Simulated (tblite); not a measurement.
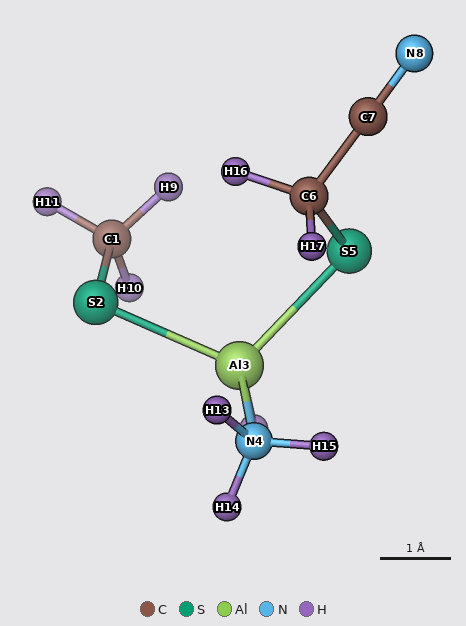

The input geometry (ball-and-stick view, seen at a tilt; atoms are numbered from 1 in the order of the input). Sticks mark near contacts.

# Run report: C₃H₉AlN₂S₂, geometry relaxation (part 1 of 4)

- system: C₃H₉AlN₂S₂
- method: GFN2-xTB geometry optimisation, gas phase (tblite 0.8.0)

It belongs to a series of runs on one base structure; here: H on C replaced by CN.

**Log**
```
step      E/eV     max force
  0    -664.48643    2.215
  1    -664.63974    2.177
  2    -664.57436    5.565
  3    -664.75026    0.716
  4    -664.77071    0.544
  5    -664.79757    0.466
  6    -664.80455    0.239
  7    -664.80946    0.175
  8    -664.81197    0.156
  9    -664.81383    0.115
 10    -664.81520    0.107
 11    -664.81711    0.147
 12    -664.82024    0.222
 13    -664.82443    0.237
 14    -664.82842    0.168
 15    -664.83119    0.108
 16    -664.83280    0.102
 17    -664.83416    0.117
 18    -664.83558    0.090
 19    -664.83689    0.096
 20    -664.83827    0.139
 21    -664.83984    0.145
 22    -664.84141    0.105
 23    -664.84277    0.086
 24    -664.84399    0.084
 25    -664.84526    0.086
 26    -664.84693    0.128
 27    -664.84931    0.154
 28    -664.85242    0.144
 29    -664.85572    0.124
 30    -664.85838    0.122
 31    -664.86047    0.120
 32    -664.86276    0.118
 33    -664.86557    0.123
 34    -664.86844    0.142
 35    -664.87092    0.130
 36    -664.87323    0.121
 37    -664.87572    0.133
 38    -664.87784    0.177
 39    -664.88026    0.173
 40    -664.88183    0.102
 41    -664.88282    0.071
 42    -664.88329    0.066
 43    -664.88449    0.087
 44    -664.88546    0.094
 45    -664.88645    0.085
 46    -664.88727    0.071
 47    -664.88820    0.081
 48    -664.88941    0.097
 49    -664.89087    0.142
 50    -664.89232    0.142
 51    -664.89353    0.079
 52    -664.89443    0.084
 53    -664.89495    0.091
 54    -664.89574    0.084
 55    -664.89631    0.059
 56    -664.89686    0.067
 57    -664.89748    0.095
 58    -664.89840    0.128
 59    -664.89959    0.138
 60    -664.90068    0.144
 61    -664.90162    0.089
 62    -664.90259    0.107
 63    -664.90444    0.139
 64    -664.90670    0.154
 65    -664.91026    0.157
 66    -664.91341    0.357
 67    -664.91723    0.270
 68    -664.92101    0.413
 69    -664.92459    0.194
 70    -664.92765    0.267
 71    -664.93018    0.668
 72    -664.93418    0.147
 73    -664.93620    0.173
 74    -664.93779    0.465
 75    -664.93943    0.273
 76    -664.94207    0.101
 77    -664.94568    0.123
 78    -664.94867    0.115
 79    -664.95004    0.226
 80    -664.95124    0.313
 81    -664.95385    0.168
 82    -664.95684    0.325
 83    -664.96115    0.141
 84    -664.96494    0.369
 85    -664.96796    0.297
 86    -664.97219    0.333
 87    -664.97742    0.159
 88    -664.98061    0.142
 89    -664.98309    0.334
 90    -664.98387    0.202
 91    -664.98604    0.105
 92    -664.98787    0.114
 93    -664.99092    0.102
 94    -664.99344    0.117
 95    -664.99743    0.174
 96    -665.00147    0.321
 97    -665.00678    0.368
 98    -665.01319    0.324
 99    -665.01795    0.173
100    -665.02130    0.210
101    -665.02476    0.103
102    -665.02733    0.134
103    -665.02859    0.143
104    -665.03000    0.265
105    -665.03097    0.162
106    -665.03198    0.145
107    -665.03294    0.154
108    -665.03372    0.088
109    -665.03446    0.103
110    -665.03508    0.054
111    -665.03561    0.077
112    -665.03623    0.102
113    -665.03713    0.120
114    -665.03846    0.166
115    -665.04028    0.155
116    -665.04223    0.270
117    -665.04467    0.144
118    -665.04709    0.178
119    -665.05025    0.126
120    -665.05308    0.206
121    -665.05557    0.124
122    -665.05573    0.545
123    -665.05769    0.109
124    -665.05854    0.084
125    -665.06182    0.165
126    -665.06479    0.166
127    -665.06976    0.215
128    -665.08052    0.276
129    -665.09134    0.793
130    -665.09498    0.649
131    -665.11528    0.380
132    -665.11834    0.810
133    -665.12755    0.641
134    -665.13266    0.224
135    -665.13803    0.367
136    -665.14175    0.715
137    -665.14551    0.419
138    -665.14867    0.400
139    -665.15004    0.220
140    -665.15343    0.228
141    -665.15675    0.250
142    -665.15961    0.506
143    -665.16307    0.289
144    -665.16753    0.213
145    -665.17172    0.250
146    -665.17603    0.235
147    -665.18087    0.265
148    -665.18640    0.229
149    -665.18941    0.337
150    -665.19313    0.175
151    -665.19715    0.264
152    -665.20014    0.201
153    -665.20263    0.124
154    -665.20538    0.103
155    -665.20840    0.151
156    -665.21152    0.154
157    -665.21352    0.171
158    -665.21485    0.137
159    -665.21628    0.173
160    -665.21835    0.206
161    -665.22141    0.187
162    -665.22505    0.207
163    -665.23174    0.227
164    -665.24362    0.592
165    -665.25666    0.712
166    -665.27731    1.457
167    -665.26898    1.066
168    -665.31044    0.410
169    -665.31772    0.683
170    -665.33292    0.343
171    -665.33872    0.242
172    -665.34590    0.165
173    -665.35044    0.166
174    -665.35316    0.120
175    -665.35478    0.131
176    -665.35616    0.081
177    -665.35669    0.125
178    -665.35753    0.064
179    -665.35815    0.049
180    -665.35921    0.088
181    -665.36011    0.125
182    -665.36158    0.174
183    -665.36323    0.190
184    -665.36495    0.194
185    -665.36638    0.110
186    -665.36766    0.076
187    -665.36885    0.066
188    -665.36966    0.055
189    -665.37012    0.061
190    -665.37040    0.045
191    -665.37068    0.046
192    -665.37104    0.050
193    -665.37137    0.055
194    -665.37166    0.062
195    -665.37192    0.068
196    -665.37215    0.059
197    -665.37234    0.061
198    -665.37249    0.030
199    -665.37262    0.034
200    -665.37278    0.028
201    -665.37299    0.028
202    -665.37319    0.033
203    -665.37336    0.035
204    -665.37353    0.040
205    -665.37375    0.036
206    -665.37399    0.030
207    -665.37422    0.030
208    -665.37441    0.034
209    -665.37461    0.043
210    -665.37485    0.061
211    -665.37514    0.075
212    -665.37546    0.079
213    -665.37587    0.095
214    -665.37641    0.075
215    -665.37713    0.114
216    -665.37803    0.078
217    -665.37931    0.091
218    -665.38011    0.099
219    -665.38119    0.075
220    -665.38200    0.088
221    -665.38264    0.095
222    -665.38294    0.078
223    -665.38329    0.060
224    -665.38348    0.055
225    -665.38362    0.039
226    -665.38375    0.046
227    -665.38387    0.036
228    -665.38400    0.035
229    -665.38414    0.023
230    -665.38424    0.025
231    -665.38431    0.020
232    -665.38436    0.027
233    -665.38444    0.034
234    -665.38454    0.048
235    -665.38465    0.051
236    -665.38476    0.053
237    -665.38491    0.049
238    -665.38509    0.044
239    -665.38532    0.043
240    -665.38560    0.045
241    -665.38602    0.058
242    -665.38672    0.064
243    -665.38775    0.091
244    -665.38885    0.100
245    -665.38969    0.099
246    -665.39012    0.075
247    -665.39068    0.111
248    -665.39072    0.073
249    -665.39140    0.052
250    -665.39166    0.053
251    -665.39188    0.042
252    -665.39216    0.038
253    -665.39225    0.042
254    -665.39237    0.023
255    -665.39247    0.033
256    -665.39254    0.020
257    -665.39261    0.022
258    -665.39272    0.022
259    -665.39282    0.022
260    -665.39293    0.036
261    -665.39304    0.029
262    -665.39321    0.026
263    -665.39331    0.026
264    -665.39346    0.026
265    -665.39361    0.030
266    -665.39375    0.041
267    -665.39387    0.042
268    -665.39400    0.033
269    -665.39410    0.017
270    -665.39416    0.017
271    -665.39419    0.015
272    -665.39421    0.012
273    -665.39422    0.008
```

**Trajectory as extended XYZ (Å, eV, eV/Å), 47 of the 274 frames kept, from step=0 to step=273**
```
17
Properties=species:S:1:pos:R:3:forces:R:3 step=0 energy=-664.48643
C     2.4423   -1.3365    0.3665   -0.1080  -0.5630  -0.3110
S     1.6689    0.0954    1.1947   -0.1490   0.2210  -0.0440
Al    0.6633    0.8994   -0.6592    1.3270  -1.6390  -0.6790
N    -0.3313    2.4846   -0.2217   -0.7990   0.8940   0.9070
S    -0.7631   -0.6597   -1.5184    0.5280   0.5020  -0.5550
C    -1.7809   -0.8149   -0.0263   -0.7120  -0.4190   1.0810
C    -2.8399   -1.7855   -0.2657   -0.2760  -0.2110   0.0990
N    -3.6769   -2.5547   -0.4457    0.7780   0.7170   0.1200
H     1.6524   -2.0060   -0.0387    0.5130   0.4400   0.1850
H     3.0946   -0.9896   -0.4472   -0.2660  -0.1280   0.2730
H     3.0358   -1.9043    1.1008   -0.2930   0.4210  -0.2190
H     1.7596    1.2636   -1.7499   -0.4800   0.1030   0.3440
H    -0.7415    2.3822    0.7543    0.4490   0.3440  -1.1370
H     0.3052    3.3077   -0.2365   -0.6070  -0.5130   0.0510
H    -1.1084    2.6282   -0.8970    0.4560   0.1290   0.4730
H    -1.1536   -1.1651    0.8354   -0.4300   0.1880  -0.5160
H    -2.2335    0.1673    0.2338    0.0690  -0.4850  -0.0730
17
Properties=species:S:1:pos:R:3:forces:R:3 step=6 energy=-664.80455
C     2.4341   -1.3373    0.3629    0.0170  -0.0590  -0.0260
S     1.6662    0.1043    1.2001    0.0380   0.0200   0.1560
Al    0.7669    0.7615   -0.7059   -0.0300   0.0010   0.0250
N    -0.3394    2.4831   -0.2089   -0.0190   0.0280   0.0180
S    -0.7596   -0.6223   -1.5436   -0.2110  -0.0300  -0.0900
C    -1.7983   -0.8247   -0.0041   -0.0220  -0.0170   0.0430
C    -2.8371   -1.7817   -0.2462    0.1590   0.0930  -0.0230
N    -3.6642   -2.5423   -0.4499   -0.1250  -0.1060  -0.0160
H     1.6661   -1.9969   -0.0409    0.0160   0.0160   0.0180
H     3.0837   -0.9967   -0.4414   -0.0020   0.0100   0.0020
H     3.0206   -1.8747    1.1022   -0.0160   0.0510   0.0430
H     1.7337    1.2880   -1.7401    0.1240   0.1250  -0.1620
H    -0.7384    2.4194    0.7321    0.0420   0.0440  -0.1060
H     0.2732    3.3010   -0.2271   -0.0470  -0.1430   0.0040
H    -1.0999    2.6537   -0.8729    0.1120  -0.0190   0.1110
H    -1.1692   -1.1646    0.8247    0.0120   0.0130  -0.0330
H    -2.2456    0.1423    0.2384   -0.0470  -0.0270   0.0340
17
Properties=species:S:1:pos:R:3:forces:R:3 step=12 energy=-664.82024
C     2.4370   -1.3346    0.3706   -0.0060  -0.0020   0.0070
S     1.6699    0.1074    1.2117   -0.0860   0.0760  -0.1410
Al    0.7736    0.7558   -0.7219    0.0160  -0.0710  -0.0310
N    -0.3315    2.4685   -0.2038   -0.0070   0.0080   0.0230
S    -0.8093   -0.6016   -1.5654    0.0460   0.1440   0.0690
C    -1.8096   -0.8270    0.0006    0.0630   0.0170  -0.0880
C    -2.8351   -1.7927   -0.2517    0.0930   0.1150   0.1010
N    -3.6681   -2.5476   -0.4507   -0.1380  -0.1640  -0.0580
H     1.6685   -1.9940   -0.0318    0.0090  -0.0050   0.0250
H     3.0831   -0.9928   -0.4360    0.0200  -0.0030   0.0190
H     3.0209   -1.8639    1.1167    0.0180   0.0030   0.0100
H     1.7492    1.3188   -1.7670   -0.0770  -0.0210   0.0650
H    -0.7353    2.4259    0.7347    0.0470   0.0080  -0.0420
H     0.2936    3.2741   -0.2300   -0.0010  -0.0710   0.0020
H    -1.0886    2.6463   -0.8662    0.0540  -0.0080   0.0270
H    -1.1583   -1.1616    0.8131    0.0000  -0.0140  -0.0290
H    -2.2667    0.1310    0.2563   -0.0510  -0.0130   0.0390
17
Properties=species:S:1:pos:R:3:forces:R:3 step=18 energy=-664.83558
C     2.4412   -1.3268    0.3865   -0.0100   0.0330   0.0100
S     1.6493    0.1333    1.1793    0.0530  -0.0680   0.0220
Al    0.7707    0.7506   -0.7565   -0.0100   0.0220  -0.0040
N    -0.3119    2.4399   -0.1947    0.0110   0.0360  -0.0030
S    -0.8719   -0.5196   -1.5832   -0.0470  -0.0160  -0.0750
C    -1.8256   -0.8260   -0.0077   -0.0340   0.0050   0.0310
C    -2.8398   -1.8094   -0.2477   -0.0320  -0.0480  -0.0620
N    -3.6680   -2.5705   -0.4546    0.0720   0.0160   0.0310
H     1.6768   -1.9964   -0.0063    0.0340  -0.0130  -0.0010
H     3.0930   -0.9916   -0.4185    0.0010  -0.0350   0.0040
H     3.0258   -1.8422    1.1435   -0.0310   0.0600   0.0210
H     1.7397    1.3491   -1.7818   -0.0510  -0.0440   0.0050
H    -0.7147    2.4305    0.7421    0.0120  -0.0220   0.0480
H     0.3420    3.2178   -0.2352    0.0510   0.0510   0.0000
H    -1.0605    2.6314   -0.8591   -0.0230   0.0280  -0.0310
H    -1.1418   -1.1615    0.7765    0.0020  -0.0270  -0.0070
H    -2.3114    0.1037    0.2968    0.0020   0.0230   0.0110
17
Properties=species:S:1:pos:R:3:forces:R:3 step=24 energy=-664.84399
C     2.4453   -1.3207    0.3939    0.0350  -0.0370   0.0230
S     1.6442    0.1384    1.1625   -0.0410   0.0260   0.0020
Al    0.7440    0.7432   -0.7654   -0.0430   0.0140  -0.0140
N    -0.2935    2.4476   -0.1904    0.0330  -0.0130  -0.0080
S    -0.9324   -0.4677   -1.6119   -0.0270  -0.0090   0.0260
C    -1.8418   -0.8199   -0.0170   -0.0330  -0.0320   0.0020
C    -2.8387   -1.8194   -0.2620   -0.0400  -0.0350   0.0300
N    -3.6472   -2.6058   -0.4497    0.0350   0.0020  -0.0200
H     1.6979   -2.0120    0.0078   -0.0110  -0.0050   0.0140
H     3.1083   -1.0095   -0.4105    0.0030   0.0280   0.0050
H     3.0188   -1.7998    1.1795    0.0500  -0.0660   0.0150
H     1.7031    1.3367   -1.7921    0.0270  -0.0190  -0.0620
H    -0.6831    2.4278    0.7526   -0.0010   0.0380  -0.0180
H     0.3819    3.2079   -0.2334   -0.0230   0.0400   0.0150
H    -1.0415    2.6479   -0.8542    0.0040   0.0650   0.0500
H    -1.1379   -1.1766    0.7422   -0.0050   0.0340  -0.0350
H    -2.3346    0.0941    0.3274    0.0370  -0.0320  -0.0230
17
Properties=species:S:1:pos:R:3:forces:R:3 step=30 energy=-664.85838
C     2.4745   -1.3271    0.4376   -0.0500   0.0130  -0.0270
S     1.6069    0.1435    1.1120   -0.0290  -0.0370  -0.0500
Al    0.6728    0.7372   -0.8149    0.0430  -0.0250  -0.0270
N    -0.2401    2.4843   -0.1815   -0.0650   0.0830   0.0130
S    -1.0842   -0.3653   -1.6580    0.0340   0.0030   0.0560
C    -1.8934   -0.8311   -0.0380    0.0650   0.0120  -0.0140
C    -2.8569   -1.8655   -0.2652    0.0890   0.0100  -0.0340
N    -3.6029   -2.7083   -0.4639   -0.0640  -0.0080   0.0120
H     1.7467   -2.0430    0.0607    0.0160  -0.0470   0.0400
H     3.1362   -1.0256   -0.3715    0.0330   0.0040   0.0640
H     3.0428   -1.7642    1.2549   -0.0220   0.0350  -0.0680
H     1.6381    1.2816   -1.8657    0.0160  -0.0230  -0.0460
H    -0.6124    2.4518    0.7685    0.0440   0.0110   0.0210
H     0.4569    3.2261   -0.2155    0.0060  -0.0060   0.0230
H    -1.0017    2.7453   -0.8072   -0.0030   0.0390  -0.0200
H    -1.1222   -1.1868    0.6504    0.0070  -0.0380   0.0520
H    -2.3681    0.0590    0.3766   -0.1190  -0.0280   0.0030
17
Properties=species:S:1:pos:R:3:forces:R:3 step=36 energy=-664.87323
C     2.4853   -1.3345    0.4641    0.0060   0.0240   0.0360
S     1.5532    0.1341    1.0556    0.0330  -0.0940  -0.0180
Al    0.6283    0.7385   -0.8732    0.0400   0.1100  -0.0300
N    -0.2087    2.5416   -0.1733    0.0600  -0.0380  -0.0240
S    -1.1918   -0.2806   -1.6704    0.0200   0.0150   0.0200
C    -1.9218   -0.8466   -0.0498   -0.0020  -0.0340   0.0070
C    -2.8427   -1.9166   -0.2862   -0.0340  -0.0410   0.0030
N    -3.5753   -2.7754   -0.4677   -0.0030  -0.0010  -0.0210
H     1.7926   -2.0978    0.1148    0.0650   0.0450  -0.0550
H     3.1732   -1.0343   -0.3224   -0.0900  -0.0400  -0.0520
H     3.0560   -1.7213    1.3038   -0.0620   0.0600   0.0590
H     1.5959    1.2185   -1.9596   -0.0240  -0.0180   0.0270
H    -0.5396    2.4816    0.7911   -0.0290  -0.0130  -0.0440
H     0.5223    3.2502   -0.1908    0.0050   0.0040  -0.0330
H    -0.9745    2.8610   -0.7674    0.0280   0.0190   0.0700
H    -1.1150   -1.2017    0.5996   -0.0290   0.0610   0.0530
H    -2.4444   -0.0045    0.4112    0.0140  -0.0600   0.0010
17
Properties=species:S:1:pos:R:3:forces:R:3 step=42 energy=-664.88329
C     2.4953   -1.3374    0.4869   -0.0040  -0.0010  -0.0180
S     1.5114    0.1154    1.0056   -0.0210   0.0310   0.0300
Al    0.5973    0.7634   -0.9155   -0.0250  -0.0180   0.0030
N    -0.1691    2.5772   -0.1717    0.0250   0.0040  -0.0140
S    -1.2701   -0.2053   -1.6668   -0.0200  -0.0140   0.0610
C    -1.9465   -0.8673   -0.0585   -0.0350  -0.0200   0.0430
C    -2.8350   -1.9638   -0.3031   -0.0150  -0.0330  -0.0070
N    -3.5573   -2.8330   -0.4785    0.0410   0.0110  -0.0310
H     1.8423   -2.1327    0.1409   -0.0350  -0.0220   0.0050
H     3.1827   -1.0520   -0.3028    0.0240   0.0190  -0.0200
H     3.0480   -1.6662    1.3618   -0.0060   0.0120  -0.0050
H     1.5604    1.1725   -2.0263    0.0170   0.0380  -0.0030
H    -0.4857    2.4936    0.7960    0.0250  -0.0370   0.0010
H     0.5814    3.2651   -0.1824    0.0210   0.0100  -0.0060
H    -0.9427    2.9493   -0.7223    0.0100  -0.0010  -0.0180
H    -1.1169   -1.1969    0.5756   -0.0230   0.0220   0.0030
H    -2.5026   -0.0699    0.4405    0.0210  -0.0010  -0.0220
```

Time and hardware: the GFN2-xTB geometry optimisation behind this (17 atoms in its input) took 2.7 s of wall time on one thread of Arm Neoverse V1, with a peak memory of 0.18 GiB. The host was shared with other jobs, which can slow a run.
